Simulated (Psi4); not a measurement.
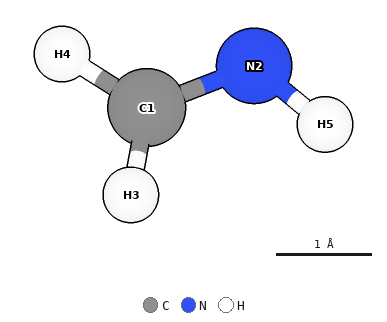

The structure (ball-and-stick view, seen at a tilt; atoms are numbered from 1 in the order of the input). Bond lengths as drawn: C–H 1.09 to 1.10 Å, C–N 1.26 Å and H–N 1.02 Å.

**CH₃N: single-point calculation (part 1 of 2)**

CH₃N, computed with CCSD/CBS, RHF (Psi4 1.11).

The geometry comes from this level: PBE0-D4/def2-TZVP.

## What the program printed
```
Psi4 1.11 release

  //>>>>>>>>>>>>>>>>>>>>>>>>>>>>>>>>>>>//
  //          CBS Computations         //
  //<<<<<<<<<<<<<<<<<<<<<<<<<<<<<<<<<<<//

    -----------------------------------------------------------------------
                               Psi4 1.11 release

    h
    h
    h

    -----------------------------------------------------------------------

    Memory:     1.5 GiB
    Threads:    1
                ecpint, einsums, f̶o̶r̶t̶e̶, gauxc, gcp, g̶d̶m̶a̶, geometric, g̶p̶u̶_̶d̶f̶c̶c̶,
                i̶n̶t̶e̶g̶r̶a̶t̶o̶r̶x̶x̶, i̶p̶i̶, libefp, m̶d̶i̶, m̶p̶2̶d̶, m̶r̶c̶c̶, ooo,
                o̶p̶e̶n̶f̶e̶r̶m̶i̶o̶n̶p̶s̶i̶4̶, pcmsolver, p̶s̶i̶4̶f̶o̶c̶k̶c̶i̶, p̶s̶i̶x̶a̶s̶,
                p̶y̶e̶i̶n̶s̶u̶m̶s̶, r̶e̶s̶p̶, s̶i̶m̶i̶n̶t̶, s̶n̶s̶m̶p̶2̶,
                v̶2̶r̶d̶m̶_̶c̶a̶s̶s̶c̶f̶

   => Loading Basis Set <=

    Name: CC-PVTZ
    Role: ORBITAL
    Keyword: BASIS

         ---------------------------------------------------------
                                   SCF
                              RHF Reference
                        1 Threads,   1525 MiB Core
         ---------------------------------------------------------

  ==> Geometry <==

    Molecular point group: c1
    Full point group: C1

    Geometry (in Bohr), charge = 0, multiplicity = 1:

       Center              X                  Y                   Z               Mass
    ------------   -----------------  -----------------  -----------------  -----------------
         C           -0.000000617926    -0.058786304297    -1.180185360409    12.000000000000
         N           -0.000000617926    -0.058786304297     1.201946701559    14.003074004430
         H           -0.000000617926     1.640508988109    -2.365207826061     1.007825032230
         H           -0.000036133992    -1.866109144357    -2.175157537529     1.007825032230
         H            0.000052695131     1.742356113095     1.892361790498     1.007825032230

  Running in c1 symmetry.

  Rotational constants: A =      6.61258  B =      1.17516  C =      0.99783 [cm^-1]
  Rotational constants: A = 198240.16480  B =  35230.35852  C =  29914.14925 [MHz]
  Nuclear repulsion =   33.051912446804280

  Charge       = 0
  Multiplicity = 1
  Electrons    = 16
  Nalpha       = 8
  Nbeta        = 8

  ==> Algorithm <==

  SCF Algorithm Type is DISK_DF.
  DIIS enabled.
  MOM disabled.
  Fractional occupation disabled.
  Guess Type is SAD.
  Energy threshold   = 1.00e-08
  Density threshold  = 1.00e-08
  Integral threshold = 1.00e-12

  ==> Primary Basis <==

  Basis Set: CC-PVTZ
    Blend: CC-PVTZ
    Number of shells: 38
    Number of basis functions: 102
    Number of Cartesian functions: 115
    Spherical Harmonics?: true
    Max angular momentum: 3

   => Loading Basis Set <=

    Name: (CC-PVTZ AUX)
    Role: JKFIT
    Keyword: DF_BASIS_SCF

  ==> Integral Setup <==

  ==> DiskDFJK: Density-Fitted J/K Matrices <==

    J tasked:                  Yes
    K tasked:                  Yes
    wK tasked:                  No
    Integrals threads:           1
    Memory [MiB]:             1144
    Algorithm:                Core
    Integral Cache:           NONE
    Schwarz Cutoff:          1E-12
    Fitting Condition:       1E-10

   => Auxiliary Basis Set <=

  Basis Set: (CC-PVTZ AUX)
    Blend: CC-PVTZ-JKFIT
    Number of shells: 80
    Number of basis functions: 248
    Number of Cartesian functions: 297
    Spherical Harmonics?: true
    Max angular momentum: 4

  Minimum eigenvalue in the overlap matrix is 1.4533842433E-03.
  Reciprocal condition number of the overlap matrix is 2.4055550328E-04.
    Using symmetric orthogonalization.

  ==> Pre-Iterations <==

  SCF Guess: Superposition of Atomic Densities via on-the-fly atomic UHF (no occupation information).

   -------------------------
    Irrep   Nso     Nmo
   -------------------------
     A        102     102
   -------------------------
    Total     102     102
   -------------------------

  ==> Iterations <==

                           Total Energy        Delta E     RMS |[F,P]|

   @DF-RHF iter SAD:   -93.34048609221543   -9.33405e+01   0.00000e+00
   @DF-RHF iter   1:   -94.00215006776396   -6.61664e-01   3.53378e-03 ADIIS/DIIS
   @DF-RHF iter   2:   -94.04819342345000   -4.60434e-02   2.14183e-03 ADIIS/DIIS
   @DF-RHF iter   3:   -94.06690679971969   -1.87134e-02   3.27493e-04 ADIIS/DIIS
   @DF-RHF iter   4:   -94.06767160905321   -7.64809e-04   1.20399e-04 ADIIS/DIIS
   @DF-RHF iter   5:   -94.06776412512779   -9.25161e-05   2.45600e-05 DIIS
   @DF-RHF iter   6:   -94.06777325585912   -9.13073e-06   1.02977e-05 DIIS
   @DF-RHF iter   7:   -94.06777476605063   -1.51019e-06   3.11940e-06 DIIS
   @DF-RHF iter   8:   -94.06777491402947   -1.47979e-07   5.66092e-07 DIIS
   @DF-RHF iter   9:   -94.06777491924099   -5.21152e-09   1.13304e-07 DIIS
   @DF-RHF iter  10:   -94.06777491946235   -2.21362e-10   2.80677e-08 DIIS
   @DF-RHF iter  11:   -94.06777491947680   -1.44524e-11   5.30228e-09 DIIS
  Energy and wave function converged.

  ==> Post-Iterations <==

    Orbital Energies [Eh]
    ---------------------

    Doubly Occupied:

       1A    -15.560350     2A    -11.281146     3A     -1.211484
       4A     -0.841174     5A     -0.684666     6A     -0.603458
       7A     -0.451573     8A     -0.428522

    Virtual:

       9A      0.145609    10A      0.148913    11A      0.177558
      12A      0.217504    13A      0.312458    14A      0.451360
      15A      0.457776    16A      0.485988    17A      0.529570
      18A      0.611271    19A      0.630087    20A      0.678638
      21A      0.699960    22A      0.705224    23A      0.722834
      24A      0.780203    25A      0.896366    26A      0.950757
      27A      0.963803    28A      1.066324    29A      1.080694
      30A      1.188036    31A      1.224013    32A      1.286987
      33A      1.289358    34A      1.403534    35A      1.493465
      36A      1.520987    37A      1.659510    38A      1.720385
      39A      1.763140    40A      1.771729    41A      1.860213
      42A      1.993902    43A      2.141532    44A      2.367729
      45A      2.390492    46A      2.650192    47A      2.736066
      48A      2.859555    49A      2.875993    50A      2.944254
      51A      2.976480    52A      3.196740    53A      3.205606
      54A      3.248556    55A      3.263395    56A      3.282577
      57A      3.290821    58A      3.320327    59A      3.468817
      60A      3.478922    61A      3.570224    62A      3.589317
      63A      3.650201    64A      3.744204    65A      3.786414
      66A      3.793689    67A      3.806642    68A      3.968172
      69A      4.044537    70A      4.053406    71A      4.090250
      72A      4.131573    73A      4.181031    74A      4.224279
      75A      4.268057    76A      4.319547    77A      4.393237
      78A      4.489647    79A      4.606760    80A      4.717304
      81A      4.849480    82A      4.993841    83A      5.036596
      84A      5.139088    85A      5.180847    86A      5.209822
      87A      5.278414    88A      5.292459    89A      5.374097
      90A      5.466539    91A      5.504882    92A      5.669525
      93A      5.773860    94A      5.889030    95A      5.970002
      96A      6.046452    97A      6.348341    98A      6.434034
      99A      6.797871   100A      6.998223   101A     11.353777
     102A     14.455157

    Final Occupation by Irrep:
              A
    DOCC [     8 ]
    NA   [     8 ]
    NB   [     8 ]

  @DF-RHF Final Energy:   -94.06777491947680

   => Energetics <=

    Nuclear Repulsion Energy =             33.0519124468042804
    One-Electron Energy =                -192.1146288897107866
    Two-Electron Energy =                  64.9949415234296879
    Total Energy =                        -94.0677749194768040

Computation Completed

Properties will be evaluated at   0.000000,   0.000000,   0.000000 [a0]

Properties computed using the SCF density matrix

 Multipole Moments:

 ------------------------------------------------------------------------------------
     Multipole            Electronic (a.u.)      Nuclear  (a.u.)        Total (a.u.)
 ------------------------------------------------------------------------------------

 L = 1.  Multiply by 2.5417464519 to convert [e a0] to [Debye]
 Dipole X            :          0.0000025            0.0000079            0.0000104
 Dipole Y            :         -0.1881564            0.7525340            0.5643776
 Dipole Z            :          0.6751531           -1.3154888           -0.6403357
 Magnitude           :                                                    0.8535525

 ------------------------------------------------------------------------------------

	total time  =          1 seconds =       0.02 minutes
 MINTS: Wrapper to libmints.

   Calculation information:
      Number of threads:                 1
      Number of atoms:                   5
      Number of AO shells:              38
      Number of SO shells:              38
      Number of primitives:             76
      Number of atomic orbitals:       115
      Number of basis functions:       102

      Number of irreps:                  1
      Integral cutoff                 1.00e-12
      Number of functions per irrep: [ 102 ]

 OEINTS: Overlap, kinetic, potential, dipole, and quadrupole integrals
         stored in file 35.

      Computing two-electron integrals...done
      Computed 11155304 non-zero two-electron integrals.
        Stored in file 33.

	Wfn Parameters:
	--------------------
	Wavefunction         = CCSD
	Number of irreps     = 1
	Number of MOs        = 102
	Number of active MOs = 100
	AO-Basis             = NONE
	Semicanonical        = false
	Reference            = RHF
	Print Level          = 1

	IRREP	# MOs	# FZDC	# DOCC	# SOCC	# VIRT	# FZVR
	-----	-----	------	------	------	------	------
	 A	   102	    2	    6	    0	    94	    0
	Transforming integrals...
	IWL integrals will be deleted.
	(OO|OO)...
	Presorting SO-basis two-electron integrals.
	Sorting File: SO Ints (nn|nn) nbuckets = 1
	Constructing frozen core operators
	Starting first half-transformation.
	Sorting half-transformed integrals.
	First half integral transformation complete.
	Starting second half-transformation.
	Two-electron integral transformation complete.
	(OO|OV)...
	Starting second half-transformation.
	Two-electron integral transformation complete.
	(OO|VV)...
	Starting second half-transformation.
	Two-electron integral transformation complete.
	(OV|OO)...
	Starting first half-transformation.
	Sorting half-transformed integrals.
	First half integral transformation complete.
	Starting second half-transformation.
	Two-electron integral transformation complete.
	(OV|OV)...
	Starting second half-transformation.
	Two-electron integral transformation complete.
	(OV|VV)...
	Starting second half-transformation.
	Two-electron integral transformation complete.
	(VV|OO)...
	Starting first half-transformation.
	Sorting half-transformed integrals.
	First half integral transformation complete.
	Starting second half-transformation.
	Two-electron integral transformation complete.
	(VV|OV)...
	Starting second half-transformation.
	Two-electron integral transformation complete.
	(VV|VV)...
	Starting second half-transformation.
	Two-electron integral transformation complete.
	Frozen core energy     =    -90.88847560796658

	Size of irrep 0 of <ab|cd> integrals:     78.075 (MW) /    624.599 (MB)
	Total:                                    78.075 (MW) /    624.599 (MB)

	Size of irrep 0 of <ia|bc> integrals:      4.984 (MW) /     39.868 (MB)
	Total:                                     4.984 (MW) /     39.868 (MB)

	Size of irrep 0 of tijab amplitudes:       0.318 (MW) /      2.545 (MB)
	Total:                                     0.318 (MW) /      2.545 (MB)

	Nuclear Rep. energy          =     33.05191244680428
	SCF energy                   =    -94.06777491947680
	One-electron energy          =    -64.02067279353207
	Two-electron energy          =     27.78941693307259
	Reference energy             =    -94.06781902162179

	total time  =         16 seconds =       0.27 minutes
            **************************
            *                        *
            *        CCENERGY        *
            *                        *
            **************************

    Nuclear Rep. energy (wfn)     =   33.051912446804280
    SCF energy          (wfn)     =  -94.067774919476804
    Reference energy    (file100) =  -94.067819021621787

    Input parameters:
    -----------------
    Wave function   =     CCSD
    Reference wfn   =     RHF
    Brueckner       =     No
    Memory (Mbytes) =     1600.0
    Maxiter         =     50
    R_Convergence   =     1.0e-07
    E_Convergence   =     1.0e-06
    Restart         =     Yes
    DIIS            =     Yes
    AO Basis        =     NONE
    ABCD            =     NEW
    Cache Level     =     2
    Cache Type      =     LOW
    Print Level     =     1
    Num. of threads =     1
    # Amps to Print =     10
    Print MP2 Amps? =     No
    Analyze T2 Amps =     No
    Print Pair Ener =     No
    Local CC        =     No
    SCS-MP2         =     False
    SCSN-MP2        =     False
    SCS-CCSD        =     False

MP2 correlation energy -0.3706080364069133
                Solving CC Amplitude Equations
                ------------------------------
  Iter             Energy              RMS        T1Diag      D1Diag    New D1Diag    D2Diag
  ----     ---------------------    ---------   ----------  ----------  ----------   --------
     0        -0.370608036406913    0.000e+00    0.000000    0.000000    0.000000    0.163934
     1        -0.375604479650234    5.329e-02    0.009430    0.025221    0.025221    0.168206
     2        -0.385936020172076    2.095e-02    0.009817    0.027121    0.027121    0.180954
     3        -0.387994688416884    8.414e-03    0.011464    0.032191    0.032191    0.187269
     4        -0.387959365306208    2.322e-03    0.011639    0.033051    0.033051    0.189080
     5        -0.388033175225842    8.377e-04    0.011726    0.033415    0.033415    0.189794
     6        -0.388037032190061    1.970e-04    0.011735    0.033495    0.033495    0.189877
     7        -0.388034649161715    6.224e-05    0.011736    0.033511    0.033511    0.189880
     8        -0.388035026999611    2.346e-05    0.011737    0.033522    0.033522    0.189881
     9        -0.388034906829857    7.322e-06    0.011737    0.033525    0.033525    0.189880
    10        -0.388034689143311    2.413e-06    0.011737    0.033525    0.033525    0.189879
    11        -0.388034774009042    7.149e-07    0.011737    0.033525    0.033525    0.189879
    12        -0.388034760259736    2.368e-07    0.011737    0.033525    0.033525    0.189879
    13        -0.388034770615826    9.494e-08    0.011737    0.033525    0.033525    0.189879

    Iterations converged.

    Largest TIA Amplitudes:
              4   6         0.0212337097
              4   0         0.0136426411
              4  22         0.0102085444
              4  18        -0.0097089730
              4  14        -0.0096537044
              4  16        -0.0071041912
              5   3        -0.0070610631
              4  36         0.0060651346
              3   7        -0.0058409326
              5   7         0.0058279760

    Largest TIjAb Amplitudes:
      4   4   0   0        -0.1171312292
      4   4   0  14        -0.0388025009
      4   4  14   0        -0.0388025009
      4   4   0   6        -0.0291531026
      4   4   6   0        -0.0291531026
      4   4   6   6        -0.0247685033
      4   4  14  14        -0.0233333635
      1   1   0   0        -0.0229986756
      5   5   0   0        -0.0201039941
      4   5   0   7        -0.0197859449

    SCF energy       (wfn)                    =  -94.067774919476804
    Reference energy (file100)                =  -94.067819021621787

    Opposite-spin MP2 correlation energy      =   -0.286090970072847
    Same-spin MP2 correlation energy          =   -0.084517066334066
    Singles MP2 correlation energy            =   -0.000000000000000
    MP2 correlation energy                    =   -0.370608036406913
      * MP2 total energy                      =  -94.438427058028694

    Opposite-spin CCSD correlation energy     =   -0.312690777150011
    Same-spin CCSD correlation energy         =   -0.075343993465814
    Singles CCSD correlation energy           =    0.000000000000000
    CCSD correlation energy                   =   -0.388034770615826
      * CCSD total energy                     =  -94.455853792237619

    Psi4 run time: 0:00:32.92
```

Cost: the Psi4 run behind this (5 atoms in its input) took 41 s on one thread of AMD EPYC 7B13 (Zen 3). Launch command: `psi4 -n 1 job.in job.out`. The host was shared with other jobs, which can slow a run.
